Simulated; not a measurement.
**WH$_{6}$Cl$_{2}$: geometry relaxation**

The run: geometry relaxation of WH$_{6}$Cl$_{2}$. Method and program: RHF/def2-SVP.

The input holds or restrains some coordinates. It belongs to a series of runs on one base structure; here: pulled along the bonds that form and break, towards end A. Figures and captions count atoms from 1; the log counts them from 0 in places.

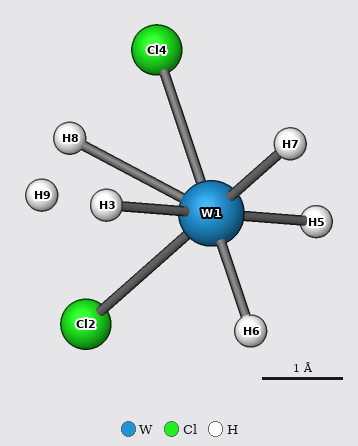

**Figure 1.** The structure as given in the input (ball-and-stick view, seen at a tilt; atoms are numbered from 1 in the order of the input). Sticks mark near contacts.

Input
```yaml
crystal:
  periodic: [false, false, false]
  atoms:
    - { symbol: W, position_ang: [0.0, 0.0, 0.0] }
    - { symbol: Cl, position_ang: [0.0, 0.0, 2.74] }
    - { symbol: H, position_ang: [1.72, 0.0, 0.0] }
    - { symbol: Cl, position_ang: [0.0, 2.39, 0.0] }
    - { symbol: H, position_ang: [-1.72, 0.0, 0.0] }
    - { symbol: H, position_ang: [0.0, -1.72, 0.0] }
    - { symbol: H, position_ang: [0.0, 0.0, -1.72] }
    - { symbol: H, position_ang: [1.3275, 1.3829, 0.637] }
    - { symbol: H, position_ang: [1.114, 1.1605, 1.6422] }
basis:
  gaussian: { orbitals: def2-SVP }
hamiltonian:
  xc: hf
relax:
  f_tol: 0.15
  max_steps: 25
  restrain:
    - { distance: [0, 7], at: 2.92, k: 30.0 }
    - { distance: [8, 1], at: 2.57, k: 30.0 }
    - { distance: [0, 1], at: 2.39, k: 30.0 }
    - { distance: [8, 7], at: 0.66, k: 30.0 }
output:
  orbitals: {}
```

Hardware: 1 thread of Arm Neoverse V2, 24 GiB of memory available, shared host.

Run as:
```bash
dft run input.yaml --threads 1 --pin off --max-ram 2048MiB --backend cpu --events-out ev --progress --plain --runs-dir out
```

The program's output
```
The last accepted step is kept in [file] (removed where the run ends without a failure and the disk answers)
Engine: dft, aarch64-unknown-linux-gnu
Functional definition: HF
  exchange = exact_x
  correlation = 0
1032 factors; integrals over basis functions are off by at most 3.9e-4 eV
mean field evaluation 1: about -26886.6151 eV, gradient 4.2e1 eV
mean field evaluation 2: about -26886.8050 eV, gradient 4.2e1 eV
mean field evaluation 4: about -26891.6504 eV, gradient 5.3e0 eV
mean field evaluation 8: about -26891.7844 eV, gradient 5.9e-1 eV
mean field evaluation 16: about -26867.1770 eV, gradient 6.3e1 eV
mean field evaluation 32: about -26878.6498 eV, gradient 1.4e1 eV
mean field evaluation 64: about -26884.4348 eV, gradient 2.4e1 eV
mean field evaluation 96: about -26889.2236 eV, gradient 2.7e0 eV
mean field -26891.79234279 eV, -988.2551406861 hartree, gradient 6.3e-5 eV, S^2 0.000000; 0 other end points of the search recorded, 0 dependent functions left out
the calculation of the forces begins
reference -26891.79234279 eV, -988.2551406861 hartree; 27, 27 occupied and 71, 71 virtual orbitals, 1032 factors
relax step   1: F+E_penalty+E_count = -26891.79234279 eV  Δ(F+E_penalty+E_count) = +0.000e0 eV  max|allowed force component| = 5.542e0 eV/Å  E_restraint = 22.09712360 eV  max|allowed force component, restraints' pulls added| = 2.348e1 eV/Å  Δτ_max = 0.0000 Å  (172 SCF iters, accepted)
  distance W 0 - H 7 = 2.0200 Å
  distance H 8 - Cl 1 = 1.9475 Å
  distance W 0 - Cl 1 = 2.7400 Å
  distance H 8 - H 7 = 1.0514 Å
these checks for a lower state are left out or cut short: starts, cluster_reference, orbital_swaps, neighbouring_geometries, increment
1032 factors; integrals over basis functions are off by at most 5.6e-4 eV
mean field evaluation 128: about -26892.3475 eV, gradient 2.1e-5 eV
mean field -26892.34746560 eV, -988.2755410732 hartree, gradient 2.1e-5 eV, S^2 0.000000; 0 other end points of the search recorded, 0 dependent functions left out
[... from here on the field's lines of each further geometry are left out, up to the last ...]
relax step   2: F+E_penalty+E_count = -26892.34746560 eV  Δ(F+E_penalty+E_count) = -5.551e-1 eV  max|allowed force component| = 7.228e0 eV/Å  E_restraint = 9.86422263 eV  max|allowed force component, restraints' pulls added| = 1.323e1 eV/Å  Δτ_max = 0.1948 Å  (85 SCF iters, accepted)
relax step   3: F+E_penalty+E_count = -26893.71559638 eV  Δ(F+E_penalty+E_count) = -1.368e0 eV  max|allowed force component| = 5.232e0 eV/Å  E_restraint = 3.15767389 eV  max|allowed force component, restraints' pulls added| = 9.556e0 eV/Å  Δτ_max = 0.1947 Å  (56 SCF iters, accepted)
relax step   4: F+E_penalty+E_count = -26894.88662830 eV  Δ(F+E_penalty+E_count) = -1.171e0 eV  max|allowed force component| = 4.504e0 eV/Å  E_restraint = 0.71844246 eV  max|allowed force component, restraints' pulls added| = 6.451e0 eV/Å  Δτ_max = 0.1948 Å  (50 SCF iters, accepted)
relax step   5: F+E_penalty+E_count = -26896.36137708 eV  Δ(F+E_penalty+E_count) = -1.475e0 eV  max|allowed force component| = 3.689e0 eV/Å  E_restraint = 0.10013982 eV  max|allowed force component, restraints' pulls added| = 2.499e0 eV/Å  Δτ_max = 0.1948 Å  (51 SCF iters, accepted)
relax step   6: F+E_penalty+E_count = -26897.84532153 eV  Δ(F+E_penalty+E_count) = -1.484e0 eV  max|allowed force component| = 1.284e0 eV/Å  E_restraint = 0.07633526 eV  max|allowed force component, restraints' pulls added| = 1.284e0 eV/Å  Δτ_max = 0.1947 Å  (46 SCF iters, accepted)
relax step   7: F+E_penalty+E_count = -26898.47786343 eV  Δ(F+E_penalty+E_count) = -6.325e-1 eV  max|allowed force component| = 1.070e0 eV/Å  E_restraint = 0.09022350 eV  max|allowed force component, restraints' pulls added| = 1.136e0 eV/Å  Δτ_max = 0.1939 Å  (45 SCF iters, accepted)
relax step   8: F+E_penalty+E_count = -26898.73757320 eV  Δ(F+E_penalty+E_count) = -2.597e-1 eV  max|allowed force component| = 9.281e-1 eV/Å  E_restraint = 0.06677270 eV  max|allowed force component, restraints' pulls added| = 7.805e-1 eV/Å  Δτ_max = 0.1989 Å  (46 SCF iters, accepted)
relax step   9: F+E_penalty+E_count = -26898.83014041 eV  Δ(F+E_penalty+E_count) = -9.257e-2 eV  max|allowed force component| = 9.559e-1 eV/Å  E_restraint = 0.05549465 eV  max|allowed force component, restraints' pulls added| = 2.185e-1 eV/Å  Δτ_max = 0.1992 Å  (45 SCF iters, accepted)
relax step  10: F+E_penalty+E_count = -26898.84547969 eV  Δ(F+E_penalty+E_count) = -1.534e-2 eV  max|allowed force component| = 1.029e0 eV/Å  E_restraint = 0.05064432 eV  max|allowed force component, restraints' pulls added| = 2.052e-1 eV/Å  Δτ_max = 0.1318 Å  (44 SCF iters, accepted)
the calculation of the forces begins
reference -26898.85277586 eV, -988.5146068156 hartree; 27, 27 occupied and 71, 71 virtual orbitals, 1032 factors
relax step  11: F+E_penalty+E_count = -26898.85277586 eV  Δ(F+E_penalty+E_count) = -7.296e-3 eV  max|allowed force component| = 1.046e0 eV/Å  E_restraint = 0.05070017 eV  max|allowed force component, restraints' pulls added| = 4.023e-2 eV/Å  Δτ_max = 0.0670 Å  (43 SCF iters, accepted)
```

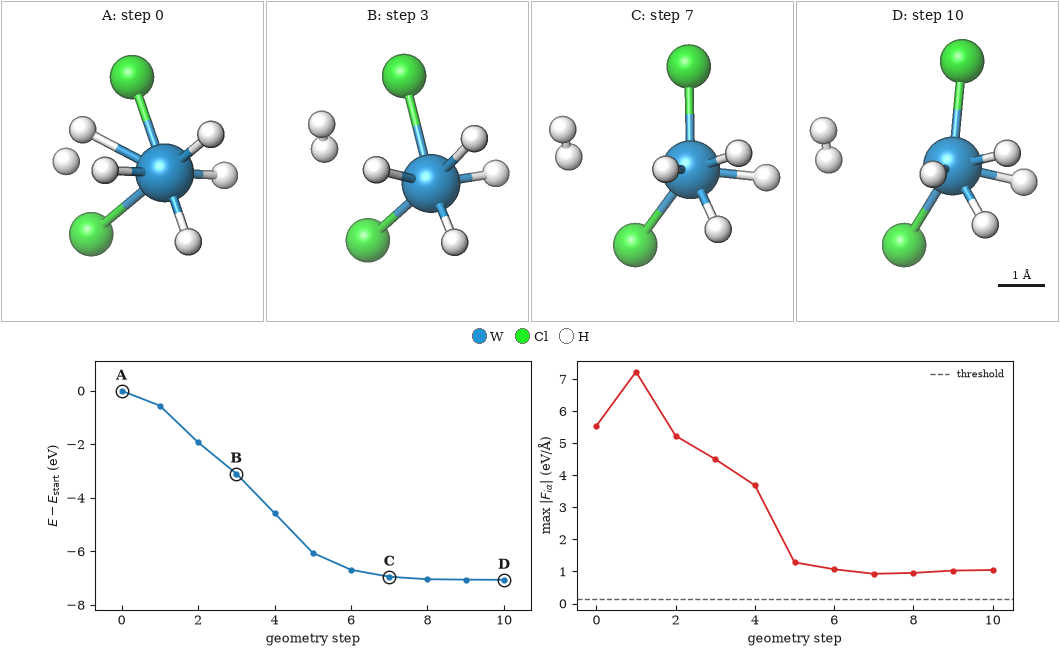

**Figure 2.** Frames of the restrained relaxation (ball-and-stick view, seen at an oblique angle) above the curves, on which the letters mark them (the first geometry is step 0 here and step 1 in the log).

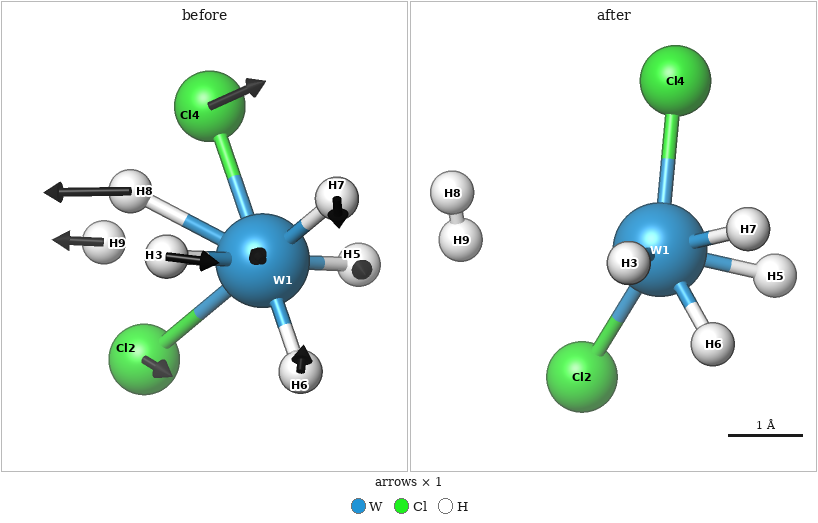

**Figure 3.** Before (left) and after (right) the restrained relaxation, at one scale (ball-and-stick view, seen at an oblique angle). The black arrows give the displacements, at true length. The energy falls by 7.060 eV in 10 geometry steps. Largest force component: 5.5 eV/Å at the start, 1 eV/Å at the end. The largest move after the best rigid fit is that of H8, 1.25 Å. By element the largest moves are H 1.25 Å, Cl 0.89 Å, W 0.35 Å. Among the contacts that change: W1–H8 2.020 → 2.921 Å, W1–Cl2 2.740 → 2.370 Å, H8–H9 1.051 → 0.713 Å, W1–H7 1.720 → 1.643 Å. New bonds form: H8–H9 (1.05 → 0.71 Å). Bonds break: W1–H8 (2.02 → 2.92 Å). Among the angles that change: H3–W1–H5 180.0° → 117.7°, Cl2–W1–Cl4 90.0° → 132.8°, Cl4–W1–H6 180.0° → 142.5°. (Atoms are counted from 1 in the order of the input.)

```
  distance W 0 - H 7 = 2.9205 Å
  distance H 8 - Cl 1 = 2.5811 Å
  distance W 0 - Cl 1 = 2.3700 Å
  distance H 8 - H 7 = 0.7134 Å
1032 factors; integrals over basis functions are off by at most 6.6e-4 eV
mean field -26898.85277586 eV, -988.5146068156 hartree, gradient 7.5e-5 eV, S^2 0.000000; 1 other end points of the search recorded, 0 dependent functions left out
the calculation of the forces begins
reference -26898.85277586 eV, -988.5146068156 hartree; 27, 27 occupied and 71, 71 virtual orbitals, 1032 factors
Total energy: -26898.85277586 eV, -988.5146068156 hartree
Atom 0 at    -0.065268     0.285480     0.213292 Å, force     0.013080    -0.189049     0.535562 eV/Å
Atom 1 at    -0.037638    -0.441354     2.468896 Å, force    -0.241947    -0.055695    -0.504475 eV/Å
Atom 2 at     1.262676    -0.354447    -0.553082 Å, force     0.031480    -0.001956    -0.003169 eV/Å
Atom 3 at    -0.421146     2.351973    -0.768818 Å, force    -0.007164     0.036684    -0.004585 eV/Å
Atom 4 at    -1.546543    -0.319016    -0.184852 Å, force     0.019299    -0.007493     0.011581 eV/Å
Atom 5 at    -0.159338    -1.332878    -0.078631 Å, force    -0.015883    -0.002157    -0.000117 eV/Å
Atom 6 at    -0.302768    -0.239138    -1.325483 Å, force    -0.009964    -0.003433     0.035931 eV/Å
Atom 7 at     1.997126     1.871056     1.540717 Å, force     0.613259     1.045857    -0.996696 eV/Å
Atom 8 at     1.714399     1.391725     1.987161 Å, force    -0.402159    -0.822759     0.925967 eV/Å
Dipole moment:     0.187911     0.124996     0.006095 e Å
```

Trajectory as extended XYZ (Å, eV, eV/Å), 11 frames, from step=1 to step=11
```
9
Properties=species:S:1:pos:R:3:forces:R:3 step=1 energy=-26891.79234
W     0.0000    0.0000    0.0000    1.8187   4.7116   5.5424
Cl    0.0000    0.0000    2.7400   -0.0263  -0.0286  -1.1504
H     1.7200    0.0000    0.0000    1.7525  -1.4079  -1.7120
Cl    0.0000    2.3900    0.0000   -2.3850   2.4706  -2.2116
H    -1.7200    0.0000    0.0000   -0.8913  -1.2033  -1.0803
H     0.0000   -1.7200    0.0000   -0.1131   0.0446  -0.2004
H     0.0000    0.0000   -1.7200    0.0373  -0.2406   0.6551
H     1.3275    1.3829    0.6370    0.0566  -2.4495   1.8816
H     1.1140    1.1605    1.6422   -0.2494  -1.8969  -1.7245
9
Properties=species:S:1:pos:R:3:forces:R:3 step=2 energy=-26892.34747
W    -0.0914   -0.0687    0.0691    4.1791   6.1832   7.2276
Cl   -0.0699   -0.0727    2.7162   -0.8781  -1.0564  -1.7976
H     1.7296   -0.0154   -0.0173   -0.1994  -1.1137  -2.4298
Cl   -0.0208    2.4050   -0.0198   -2.6439   0.6452  -2.4765
H    -1.7362   -0.0134   -0.0109   -1.9837  -0.7824  -2.2558
H    -0.0019   -1.7252   -0.0015    0.0016  -0.9978  -0.5984
H    -0.0003   -0.0031   -1.7079   -0.2892  -0.6020   1.4410
H     1.4426    1.4848    0.7566    0.3763  -1.8190   2.5631
H     1.1899    1.2222    1.5149    1.4374  -0.4571  -1.6736
9
Properties=species:S:1:pos:R:3:forces:R:3 step=3 energy=-26893.71560
W    -0.1531   -0.1067    0.1862    4.0739   5.2322   4.9779
Cl   -0.1489   -0.1547    2.6805   -0.5740  -0.8437  -1.9880
H     1.7096   -0.0284   -0.0633   -1.7591  -0.7897  -1.9056
Cl   -0.0638    2.3990   -0.0600   -2.1412  -0.8146  -1.7649
H    -1.7710   -0.0202   -0.0598   -1.4266  -0.3292  -2.3749
H    -0.0003   -1.7450   -0.0155    0.1489  -0.8761  -0.7599
H    -0.0086   -0.0166   -1.6729   -0.4905  -0.7817   2.1851
H     1.5752    1.5831    0.8599    1.5697   0.1157  -0.4433
H     1.3024    1.3028    1.4442    0.5990  -0.9127   2.0736
9
Properties=species:S:1:pos:R:3:forces:R:3 step=4 energy=-26894.88663
W    -0.1867   -0.1163    0.2532    3.2958   4.5036   2.7116
Cl   -0.1847   -0.1962    2.6486   -0.3902  -0.7010  -1.2701
H     1.6427   -0.0461   -0.1140   -2.1939  -0.6497  -1.3256
Cl   -0.1169    2.3647   -0.1006   -1.5078  -1.4410  -1.0430
H    -1.7942   -0.0231   -0.1319   -0.6566  -0.3750  -2.0176
H     0.0061   -1.7557   -0.0393    0.1140  -0.3901  -0.6329
H    -0.0267   -0.0439   -1.6104   -0.5043  -0.7874   2.1565
H     1.7135    1.6825    0.9543    2.1997   1.3133  -1.6051
H     1.3885    1.3475    1.4393   -0.3566  -1.4727   3.0263
9
Properties=species:S:1:pos:R:3:forces:R:3 step=5 energy=-26896.36138
W    -0.1926   -0.0694    0.2941    2.0027   3.6892   1.0872
Cl   -0.1954   -0.2229    2.6435   -0.2942  -0.6723  -0.5864
H     1.5408   -0.0821   -0.1893   -1.9486  -0.5770  -0.8967
Cl   -0.1848    2.3227   -0.1472   -0.9226  -1.3687  -0.5862
H    -1.7915   -0.0502   -0.2382    0.2008  -0.6872  -1.3816
H     0.0098   -1.7247   -0.0656   -0.0437   0.1946  -0.3856
H    -0.0555   -0.0924   -1.5173   -0.3601  -0.6365   1.7291
H     1.8517    1.7702    1.0600    1.6146   1.0791  -0.8398
H     1.4590    1.3622    1.4590   -0.2490  -1.0211   1.8599
9
Properties=species:S:1:pos:R:3:forces:R:3 step=6 energy=-26897.84532
W    -0.1875    0.0698    0.3118    0.6010   0.8362   0.2559
Cl   -0.1691   -0.2436    2.6616   -0.2387  -0.5894  -0.5829
H     1.4049   -0.1561   -0.3075   -1.2837  -0.2877  -0.2769
Cl   -0.2679    2.3017   -0.2188   -0.4901  -0.0230  -0.6400
H    -1.7417   -0.1622   -0.3710    0.9211  -0.5565  -0.2937
H    -0.0138   -1.6144   -0.0841   -0.2153   0.7501  -0.0157
H    -0.0817   -0.1559   -1.3978   -0.1748  -0.2637   0.9437
H     1.9670    1.8115    1.1743    0.7379   0.4551  -0.3255
H     1.5313    1.3626    1.5306    0.1426  -0.3212   0.9350
9
Properties=species:S:1:pos:R:3:forces:R:3 step=7 energy=-26898.47786
W    -0.1983    0.1745    0.2958    0.0363  -1.0697   0.4331
Cl   -0.1272   -0.2721    2.6407   -0.2537  -0.4098  -0.7387
H     1.2904   -0.2049   -0.3863   -0.5654  -0.0086   0.0346
Cl   -0.3474    2.3324   -0.3398   -0.2630   0.7327  -0.6886
H    -1.6678   -0.2983   -0.4354    0.8253  -0.0283   0.2427
H    -0.0640   -1.5017   -0.0804   -0.1528   0.6594   0.1319
H    -0.1111   -0.1956   -1.3355   -0.1226  -0.0544   0.3239
H     2.0327    1.8012    1.2458    0.2799   0.2140  -0.2248
H     1.6341    1.3780    1.6943    0.2160  -0.0354   0.4859
9
Properties=species:S:1:pos:R:3:forces:R:3 step=8 energy=-26898.73757
W    -0.1888    0.2337    0.2803    0.1969  -0.9281   0.3505
Cl   -0.0764   -0.3655    2.5778   -0.2894  -0.2145  -0.6095
H     1.2423   -0.1965   -0.4647   -0.2911   0.0448   0.0979
Cl   -0.3661    2.3528   -0.5367   -0.1331   0.4346  -0.3916
H    -1.6216   -0.3177   -0.3988    0.3642   0.0111   0.2007
H    -0.0780   -1.4300   -0.0293   -0.1145   0.4384   0.0560
H    -0.1854   -0.2420   -1.3079   -0.0485   0.0051   0.2126
H     2.0373    1.7953    1.3529    0.5006   0.5932  -0.6665
H     1.6782    1.3833    1.8256   -0.1852  -0.3846   0.7498
9
Properties=species:S:1:pos:R:3:forces:R:3 step=9 energy=-26898.83014
W    -0.1488    0.2754    0.2572    0.1143  -0.2928   0.3589
Cl   -0.0654   -0.4175    2.5213   -0.2704  -0.1031  -0.4585
H     1.2330   -0.1878   -0.5340   -0.0407  -0.0477   0.0148
Cl   -0.4043    2.3438   -0.7319   -0.0473   0.1054  -0.0581
H    -1.5936   -0.3157   -0.3007    0.0866  -0.0663   0.0775
H    -0.0759   -1.3626   -0.0288   -0.0856   0.1243   0.0423
H    -0.2582   -0.2742   -1.2867    0.0121   0.0495   0.0559
H     2.0326    1.7966    1.4667    0.6136   0.9047  -0.9559
H     1.7221    1.3555    1.9362   -0.3826  -0.6739   0.9232
9
Properties=species:S:1:pos:R:3:forces:R:3 step=10 energy=-26898.84548
W    -0.0909    0.2740    0.2295    0.0951   0.0197   0.5611
Cl   -0.0220   -0.4427    2.4871   -0.2709  -0.0891  -0.4881
H     1.2450   -0.3167   -0.5588    0.0392   0.0010   0.0340
Cl   -0.4266    2.3486   -0.7519    0.0098  -0.0384   0.0213
H    -1.5651   -0.2952   -0.2446    0.0279  -0.0526   0.0178
H    -0.1616   -1.3509   -0.0497   -0.0306  -0.0112  -0.0300
H    -0.2575   -0.2528   -1.3111   -0.0887  -0.0601  -0.0471
H     1.9986    1.8565    1.5165    0.6097   1.0264  -1.0290
H     1.7216    1.3927    1.9822   -0.3915  -0.7956   0.9600
9
Properties=species:S:1:pos:R:3:forces:R:3 step=11 energy=-26898.85278
W    -0.0653    0.2855    0.2133    0.0131  -0.1890   0.5356
Cl   -0.0376   -0.4414    2.4689   -0.2419  -0.0557  -0.5045
H     1.2627   -0.3544   -0.5531    0.0315  -0.0020  -0.0032
Cl   -0.4211    2.3520   -0.7688   -0.0072   0.0367  -0.0046
H    -1.5465   -0.3190   -0.1849    0.0193  -0.0075   0.0116
H    -0.1593   -1.3329   -0.0786   -0.0159  -0.0022  -0.0001
H    -0.3028   -0.2391   -1.3255   -0.0100  -0.0034   0.0359
H     1.9971    1.8711    1.5407    0.6133   1.0459  -0.9967
H     1.7144    1.3917    1.9872   -0.4022  -0.8228   0.9260
```

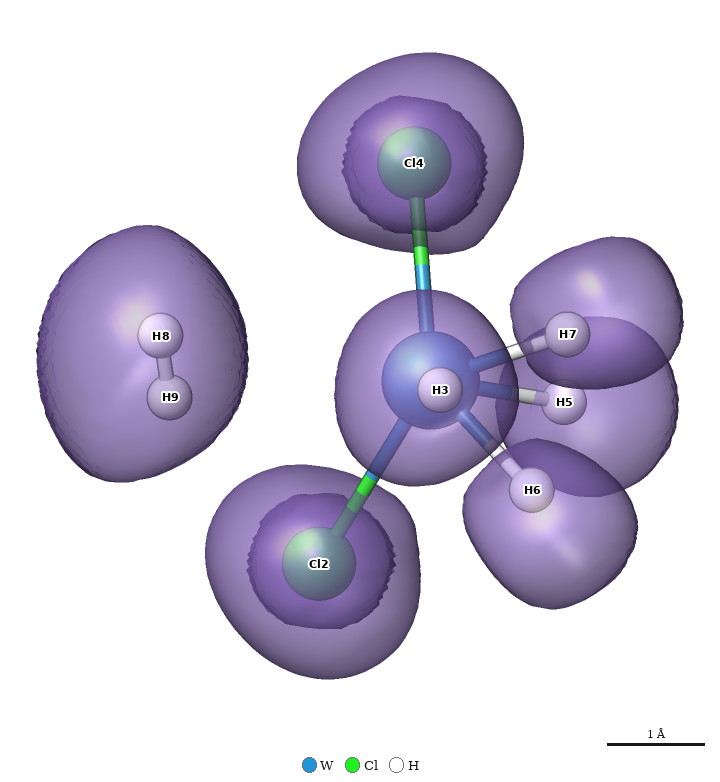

**Figure 4.** Isosurface of the electron localisation function at 0.8 (purple), seen at a tilt. Only the valence region is drawn (cores and ρ < 0.01 e/Å³ removed). W–Cl (2.32 Å): the ELF peaks at about 0.85 in the valence shell of Cl, 0.8 Å from its nucleus, and is about 0.35 at the midpoint.

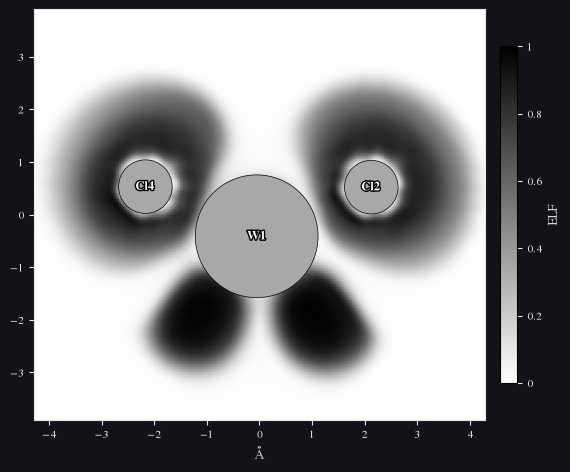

**Figure 5.** ELF on the plane of atoms Cl2, W1 and Cl4. Grey discs, where drawn, cover atomic cores. The section cuts through W and Cl sites. W–Cl (2.32 Å): the ELF peaks at about 0.85 in the valence shell of Cl, 0.8 Å from its nucleus, and is about 0.35 at the midpoint. W–Cl (2.37 Å): the ELF peaks at about 0.90 in the valence shell of Cl, 0.8 Å from its nucleus, and is about 0.35 at the midpoint.

Results in brief

| quantity | value |
| --- | --- |
| outcome | converged under the restraints of the input |
| total energy | −26898.8528 eV |
| mean-field energy | −26898.8528 eV |
| largest force (length of the vector) at the end, held atoms and coordinates included | 1.569 eV/Å |
| wall time | 25 s |
| peak memory | 0.24 GiB |
